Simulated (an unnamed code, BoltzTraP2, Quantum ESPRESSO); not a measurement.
**CsH (invented, NiAs type): band edges in two programs**

How far can the band-edge numbers of CsH (invented, NiAs type) be trusted? Compute them twice, with different programs.

Main program and level: Quantum ESPRESSO 7.5 and the unnamed code; DFT PBEsol, scalar-relativistic, plane waves, PseudoDojo norm-conserving pseudopotentials.

## 1. Starting point

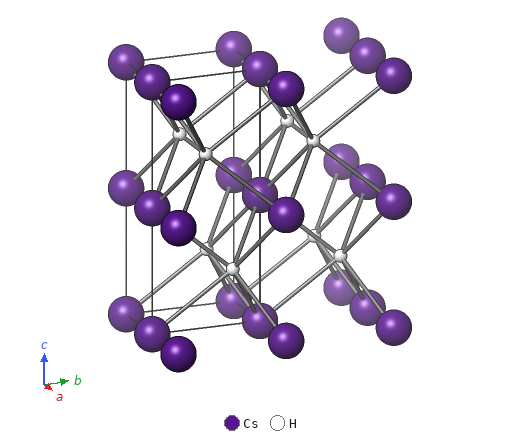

The starting structure, seen slightly off an axis (caesium purple, hydrogen white). 2×2×1 cells are drawn. Bonds to atoms that aren't drawn are left out. Some periodic images of atoms are drawn too.

## 2. Ground state, Quantum ESPRESSO

The self-consistent density of the unstrained cell, on which its band runs build.

scf.in reads:

```
&control
   calculation = 'scf'
   prefix = 'x'
   outdir = './tmp'
   pseudo_dir = './pseudo'
   tprnfor = .true.
   tstress = .true.
/
&system
   ibrav = 0
   nat = 4
   ntyp = 2
   ecutwfc = 72.0
   occupations = 'fixed'
   nbnd = 12
/
&electrons
   conv_thr = 1.0d-12
   mixing_beta = 0.7
   electron_maxstep = 100
/
ATOMIC_SPECIES
 Cs    132.9055  Cs.upf
 H       1.0080  H.upf
CELL_PARAMETERS angstrom
     4.279858540    0.000000000    0.000000000
    -2.139929270    3.706466221    0.000000000
     0.000000000    0.000000000    7.678451730
ATOMIC_POSITIONS crystal
 Cs     0.000000000   0.000000000   0.000000000
 Cs     0.000000000   0.000000000   0.500000000
 H      0.333333333   0.666666667   0.250000000
 H      0.666666667   0.333333333   0.750000000
K_POINTS automatic
 6 6 4 0 0 0
```

Started as:

```console
> OMP_NUM_THREADS=1 mpirun -n 4 pw.x -nk 4 -in scf.in > scf.out
```

What it wrote:

```text
Program PWSCF v.7.5

     This program is part of the open-source Quantum ESPRESSO suite
     for quantum simulation of materials; please cite
         "P. Giannozzi et al., J. Phys.:Condens. Matter 21 395502 (2009);
         "P. Giannozzi et al., J. Phys.:Condens. Matter 29 465901 (2017);
         "P. Giannozzi et al., J. Chem. Phys. 152 154105 (2020);
     in publications or presentations arising from this work. More details at

     Message from routine setup:
     using ibrav=0 with symmetry is DISCOURAGED, use correct ibrav instead

     G-vector sticks info
     --------------------
     sticks:   dense  smooth     PW     G-vecs:    dense   smooth      PW
     Sum        1285    1285    367                67783    67783   10259

     Using Slab Decomposition

     bravais-lattice index     =            0
     lattice parameter (alat)  =       8.0878  a.u.
     unit-cell volume          =     821.9771 (a.u.)^3
     number of atoms/cell      =            4
     number of atomic types    =            2
     number of electrons       =        20.00
     number of Kohn-Sham states=           12
     kinetic-energy cutoff     =      72.0000  Ry
     charge density cutoff     =     288.0000  Ry
     scf convergence threshold =      1.0E-12
     mixing beta               =       0.7000
     number of iterations used =            8  plain     mixing
     Exchange-correlation= PBESOL
                           (   1   4  10   8   0   0   0)

     celldm(1)=   8.087760  celldm(2)=   0.000000  celldm(3)=   0.000000
     celldm(4)=   0.000000  celldm(5)=   0.000000  celldm(6)=   0.000000

     crystal axes: (cart. coord. in units of alat)
               a(1) = (   1.000000   0.000000   0.000000 )
               a(2) = (  -0.500000   0.866025   0.000000 )
               a(3) = (   0.000000   0.000000   1.794090 )

     reciprocal axes: (cart. coord. in units 2 pi/alat)
               b(1) = (  1.000000  0.577350 -0.000000 )
               b(2) = (  0.000000  1.154701  0.000000 )
               b(3) = (  0.000000 -0.000000  0.557386 )

     PseudoPot. # 1 for Cs read from file:
     ./pseudo/Cs.upf
     Pseudo is Norm-conserving + core correction, Zval =  9.0
     Using radial grid of 2384 points,  8 beta functions with:
                l(1) =   0
                l(2) =   0
                l(3) =   1
                l(4) =   1
                l(5) =   2
                l(6) =   2
                l(7) =   3
                l(8) =   3

     PseudoPot. # 2 for H  read from file:
     ./pseudo/H.upf
     Pseudo is Norm-conserving, Zval =  1.0
     Using radial grid of 1180 points,  3 beta functions with:
                l(1) =   0
                l(2) =   0
                l(3) =   1

     atomic species   valence    mass     pseudopotential
     Cs                9.00   132.90550     Cs( 1.00)
     H                 1.00     1.00800     H ( 1.00)

     24 Sym. Ops., with inversion, found (12 have fractional translation)

   Cartesian axes

     site n.     atom                  positions (alat units)
         1        Cs     tau(   1) = (   0.0000000   0.0000000   0.0000000  )
         2        Cs     tau(   2) = (   0.0000000   0.0000000   0.8970450  )
         3        H      tau(   3) = (  -0.0000000   0.5773503   0.4485225  )
         4        H      tau(   4) = (   0.5000000   0.2886751   1.3455676  )

     number of k points=    21
                       cart. coord. in units 2pi/alat
        k(    1) = (   0.0000000   0.0000000   0.0000000), wk =   0.0138889
        k(    2) = (   0.0000000   0.0000000   0.1393464), wk =   0.0277778
        k(    3) = (   0.0000000   0.0000000  -0.2786928), wk =   0.0138889
        k(    4) = (   0.0000000   0.1924501   0.0000000), wk =   0.0833333
        k(    5) = (   0.0000000   0.1924501   0.1393464), wk =   0.1666667
        k(    6) = (   0.0000000   0.1924501  -0.2786928), wk =   0.0833333
        k(    7) = (   0.0000000   0.3849002   0.0000000), wk =   0.0833333
        k(    8) = (   0.0000000   0.3849002   0.1393464), wk =   0.1666667
        k(    9) = (   0.0000000   0.3849002  -0.2786928), wk =   0.0833333
        k(   10) = (   0.0000000  -0.5773503   0.0000000), wk =   0.0416667
        k(   11) = (   0.0000000  -0.5773503   0.1393464), wk =   0.0833333
        k(   12) = (   0.0000000  -0.5773503  -0.2786928), wk =   0.0416667
        k(   13) = (   0.1666667   0.2886751   0.0000000), wk =   0.0833333
        k(   14) = (   0.1666667   0.2886751   0.1393464), wk =   0.1666667
        k(   15) = (   0.1666667   0.2886751  -0.2786928), wk =   0.0833333
        k(   16) = (   0.1666667   0.4811252   0.0000000), wk =   0.1666667
        k(   17) = (   0.1666667   0.4811252   0.1393464), wk =   0.3333333
        k(   18) = (   0.1666667   0.4811252  -0.2786928), wk =   0.1666667
        k(   19) = (   0.3333333   0.5773503   0.0000000), wk =   0.0277778
        k(   20) = (   0.3333333   0.5773503   0.1393464), wk =   0.0555556
        k(   21) = (   0.3333333   0.5773503  -0.2786928), wk =   0.0277778

     Dense  grid:    67783 G-vectors     FFT dimensions: (  45,  45,  80)

     Initial potential from superposition of free atoms

     starting charge      19.9269, renormalised to      20.0000
     Starting wfcs are   12 randomized atomic wfcs

     per-process dynamical memory:    55.9 Mb

     Self-consistent Calculation

     iteration #  1     ecut=    72.00 Ry     beta= 0.70
     Davidson diagonalization with overlap
     ethr =  1.00E-02,  avg # of iterations =  5.3

     total energy              =     -95.73428846 Ry
     estimated scf accuracy    <       0.33679200 Ry

     iteration #  2     ecut=    72.00 Ry     beta= 0.70
     Davidson diagonalization with overlap
     ethr =  1.68E-03,  avg # of iterations =  3.1

     total energy              =     -95.82417350 Ry
     estimated scf accuracy    <       0.02591617 Ry

     iteration #  3     ecut=    72.00 Ry     beta= 0.70
     Davidson diagonalization with overlap
     ethr =  1.30E-04,  avg # of iterations =  3.5

     total energy              =     -95.82796188 Ry
     estimated scf accuracy    <       0.00097796 Ry

     iteration #  4     ecut=    72.00 Ry     beta= 0.70
     Davidson diagonalization with overlap
     ethr =  4.89E-06,  avg # of iterations =  8.0

     total energy              =     -95.82841921 Ry
     estimated scf accuracy    <       0.00042582 Ry

     iteration #  5     ecut=    72.00 Ry     beta= 0.70
     Davidson diagonalization with overlap
     ethr =  2.13E-06,  avg # of iterations =  3.0

     total energy              =     -95.82853734 Ry
     estimated scf accuracy    <       0.00001841 Ry

     iteration #  6     ecut=    72.00 Ry     beta= 0.70
     Davidson diagonalization with overlap
     ethr =  9.20E-08,  avg # of iterations =  4.5

     total energy              =     -95.82854908 Ry
     estimated scf accuracy    <       0.00000042 Ry

     iteration #  7     ecut=    72.00 Ry     beta= 0.70
     Davidson diagonalization with overlap
     ethr =  2.08E-09,  avg # of iterations =  6.6

     total energy              =     -95.82855020 Ry
     estimated scf accuracy    <       0.00000002 Ry

     iteration #  8     ecut=    72.00 Ry     beta= 0.70
     Davidson diagonalization with overlap
     ethr =  8.43E-11,  avg # of iterations =  4.6

     total energy              =     -95.82855021 Ry
     estimated scf accuracy    <          2.1E-09 Ry

     iteration #  9     ecut=    72.00 Ry     beta= 0.70
     Davidson diagonalization with overlap
     ethr =  1.06E-11,  avg # of iterations =  3.7

     total energy              =     -95.82855021 Ry
     estimated scf accuracy    <          2.5E-11 Ry

     iteration # 10     ecut=    72.00 Ry     beta= 0.70
     Davidson diagonalization with overlap
     ethr =  1.23E-13,  avg # of iterations =  8.1

     total energy              =     -95.82855021 Ry
     estimated scf accuracy    <          2.5E-12 Ry

     iteration # 11     ecut=    72.00 Ry     beta= 0.70
     Davidson diagonalization with overlap
     ethr =  1.00E-13,  avg # of iterations =  1.2

     End of self-consistent calculation

          k = 0.0000 0.0000 0.0000 (  8463 PWs)   bands (ev):

   -17.8691 -17.7205  -5.4435  -4.2350  -4.2350  -4.0805  -4.0805  -3.9567
     1.8625   3.6110   6.1883   7.1741

          k = 0.0000 0.0000 0.1393 (  8421 PWs)   bands (ev):

   -17.8480 -17.7429  -5.2600  -4.2203  -4.2130  -4.2130  -4.1038  -4.1038
     2.1097   3.2930   6.5724   7.3623

          k = 0.0000 0.0000-0.2787 (  8440 PWs)   bands (ev):

   -17.7961 -17.7961  -4.7781  -4.7781  -4.1590  -4.1590  -4.1590  -4.1590
     2.6762   2.6762   7.2408   7.2408

          k = 0.0000 0.1925 0.0000 (  8479 PWs)   bands (ev):

   -17.8454 -17.6986  -5.3786  -4.5188  -4.3110  -4.2905  -4.1306  -3.9295
     2.2619   3.3230   6.8043   7.4233

          k = 0.0000 0.1925 0.1393 (  8453 PWs)   bands (ev):

   -17.8245 -17.7207  -5.1993  -4.4945  -4.3410  -4.2678  -4.1778  -4.1547
     2.4503   3.1868   6.9466   7.5727

          k = 0.0000 0.1925-0.2787 (  8454 PWs)   bands (ev):

   -17.7732 -17.7732  -4.7341  -4.7341  -4.4080  -4.4080  -4.2119  -4.2119
     2.8427   2.8427   7.3178   7.3178

          k = 0.0000 0.3849 0.0000 (  8473 PWs)   bands (ev):

   -17.7971 -17.6542  -5.2437  -5.0107  -4.7301  -4.3977  -4.2277  -3.8742
     2.5964   3.2955   6.4166   7.3252

          k = 0.0000 0.3849 0.1393 (  8503 PWs)   bands (ev):

   -17.7767 -17.6757  -5.0749  -4.9717  -4.7705  -4.3736  -4.2534  -4.1070
     2.7258   3.2312   6.5174   7.1213

          k = 0.0000 0.3849-0.2787 (  8476 PWs)   bands (ev):

   -17.7268 -17.7268  -4.8850  -4.8850  -4.6088  -4.6088  -4.3143  -4.3143
     3.0070   3.0070   6.8058   6.8058

          k = 0.0000-0.5774 0.0000 (  8480 PWs)   bands (ev):

   -17.7725 -17.6317  -5.2409  -5.1616  -4.9230  -4.4495  -4.2748  -3.8460
     2.4044   3.7524   5.7522   7.1592

          k = 0.0000-0.5774 0.1393 (  8490 PWs)   bands (ev):

   -17.7525 -17.6529  -5.1927  -4.9982  -4.9717  -4.4248  -4.3012  -4.0707
     2.5808   3.5196   5.9768   7.0266

          k = 0.0000-0.5774-0.2787 (  8480 PWs)   bands (ev):

   -17.7032 -17.7032  -5.0846  -5.0846  -4.5622  -4.5622  -4.3638  -4.3638
     3.0245   3.0245   6.5120   6.5120

          k = 0.1667 0.2887 0.0000 (  8499 PWs)   bands (ev):

   -17.8092 -17.6654  -5.2776  -4.8479  -4.5889  -4.4295  -4.2506  -3.8881
     2.8232   2.9787   7.1093   7.5487

          k = 0.1667 0.2887 0.1393 (  8473 PWs)   bands (ev):

   -17.7888 -17.6871  -5.1050  -4.8143  -4.6258  -4.4040  -4.2778  -4.1244
     2.9019   3.0003   7.1607   7.4939

          k = 0.1667 0.2887-0.2787 (  8474 PWs)   bands (ev):

   -17.7385 -17.7385  -4.7523  -4.7523  -4.6151  -4.6151  -4.3416  -4.3416
     2.9994   2.9994   7.2742   7.2742

          k = 0.1667 0.4811 0.0000 (  8496 PWs)   bands (ev):

   -17.7726 -17.6318  -5.1748  -5.1108  -4.8221  -4.6002  -4.3962  -3.8461
     2.6654   3.4219   6.3116   7.3594

          k = 0.1667 0.4811 0.1393 (  8490 PWs)   bands (ev):

   -17.7525 -17.6530  -5.0772  -5.0015  -4.8659  -4.5712  -4.4271  -4.0703
     2.7900   3.3305   6.4952   7.3095

          k = 0.1667 0.4811-0.2787 (  8498 PWs)   bands (ev):

   -17.7033 -17.7033  -4.9760  -4.9760  -4.5632  -4.5632  -4.4981  -4.4981
     3.0753   3.0753   6.9181   6.9181

          k = 0.3333 0.5774 0.0000 (  8457 PWs)   bands (ev):

   -17.7603 -17.6205  -5.1352  -4.9408  -4.9408  -4.6790  -4.6790  -3.8320
     3.0621   3.0621   6.9587   6.9587

          k = 0.3333 0.5774 0.1393 (  8466 PWs)   bands (ev):

   -17.7404 -17.6415  -4.9677  -4.9056  -4.9056  -4.7184  -4.7184  -4.0520
     3.0955   3.0955   7.0102   7.0102

          k = 0.3333 0.5774-0.2787 (  8526 PWs)   bands (ev):

   -17.6915 -17.6915  -4.8345  -4.8345  -4.7937  -4.7937  -4.5354  -4.5354
     3.1296   3.1296   7.0694   7.0695

     highest occupied, lowest unoccupied level (ev):     3.7524    5.7522

!    total energy              =     -95.82855021 Ry
     estimated scf accuracy    <          1.4E-13 Ry

     The total energy is the sum of the following terms:
     one-electron contribution =     -13.24581176 Ry
     hartree contribution      =      12.60239611 Ry
     xc contribution           =     -28.74175131 Ry
     ewald contribution        =     -66.44338325 Ry

     convergence has been achieved in  11 iterations

     Forces acting on atoms (cartesian axes, Ry/au):

     atom    1 type  1   force =     0.00000000    0.00000000   -0.00000000
     atom    2 type  1   force =    -0.00000000   -0.00000000    0.00000000
     atom    3 type  2   force =    -0.00000000   -0.00000000    0.00000000
     atom    4 type  2   force =     0.00000000    0.00000000   -0.00000000

     Total force =     0.000000     Total SCF correction =     0.000000

     Computing stress (Cartesian axis) and pressure

          total   stress  (Ry/bohr**3)                   (kbar)     P=        0.05
   0.00000008  -0.00000000   0.00000000            0.01       -0.00        0.00
  -0.00000000   0.00000008   0.00000000           -0.00        0.01        0.00
   0.00000000   0.00000000   0.00000081            0.00        0.00        0.12

     Writing all to output data dir ./tmp/x.save/ :
     XML data file, charge density, pseudopotentials, collected wavefunctions

   JOB DONE.
```

Elapsed: 15 s, on 4 MPI ranks of Arm Neoverse V2, shared host; peak memory 0.12 GiB; 58 s of CPU time.

This step gave:

```yaml
free_energy: -1303.8138 eV
energy_per_atom: -325.9535 eV
volume_per_atom: 30.45 Å³
pressure: 0.004667 GPa
gap_on_the_ground_state_mesh: 2.000 eV
```

At this level the gap is 2.00 eV on the k-mesh of the self-consistent run, which can miss the band edges.

(Part 1 of 4 ends here.)

[Launcher and loader lines and one remark on files are left out of these logs.]

[Logs are printed without paths, hosts, clocks, repeated set-up lines and the standing remarks that a program may print on its own settings, such as how far it seeks lower states.]

[Hosts, paths, dates, database ids (printed as entryN), source tags and the programs' standing remarks are cut or masked in the printed files.]
